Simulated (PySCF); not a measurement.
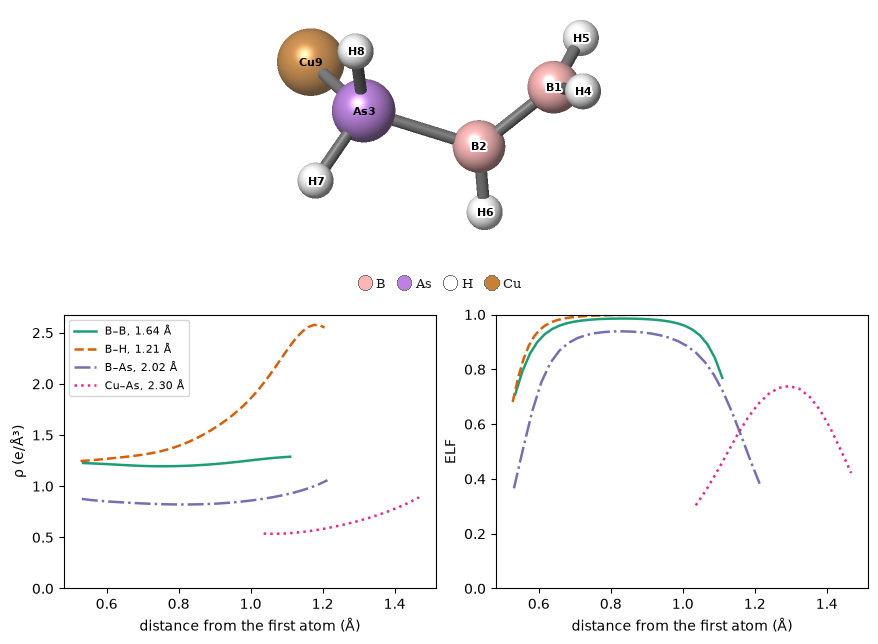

Figure 1: AsB$_{2}$CuH$_{5}$ (charge +1). Total electron density and electron localisation function along straight lines between neighbouring atoms. The curves leave out the atomic cores. The structure is drawn too.

Geometry: PBE0-D3(BJ)/def2-SVP.

Computed with DFT single point, gas phase, functional B3LYP in PySCF 2.14.0, density-fitted response routines.

Input

```
{"job": {"kind": "sp", "xc": "B3LYP", "basis": "def2-TZVP", "d3": "d3bj", "grid": 2}, "charge": 1, "multiplicity": 1}
B     -1.353649     0.470180     0.061958
B     -0.151658    -0.650339     0.003751
As     1.743369    -0.194862     0.544341
H     -1.635251     1.107510    -0.925848
H     -1.970401     0.701811     1.075356
H     -0.278570    -1.815405    -0.278381
H      2.677353    -0.878812    -0.414913
H      2.024833     1.257013     0.277663
Cu     2.227074    -0.781116     2.717736
```

Command:

```sh
OMP_NUM_THREADS=1 python redox_run.py task.json out
```

> Compare the contacts.

B–B (1.64 Å): ρ is about 1.2 e/Å³ halfway; the ELF peaks at about 1 between the atoms, as expected for a covalent bond.
B–H (1.21 Å): the density is about 1.3 e/Å³ at the midpoint; the ELF climbs to about 1 towards the hydrogen, as it does in any bond to H: an ordinary covalent bond to hydrogen.
B–As (2.02 Å): ρ is about 0.86 e/Å³ halfway; the ELF peaks at about 0.95 between the atoms: a shared electron pair.
Cu–As (2.30 Å): ρ is about 0.56 e/Å³ halfway; the ELF peaks at about 0.75 between the atoms.

The PySCF run behind this (9 atoms in its input) took 31 s of wall time on one thread of AMD EPYC, with a peak memory of 0.67 GiB. The host was shared with other jobs.
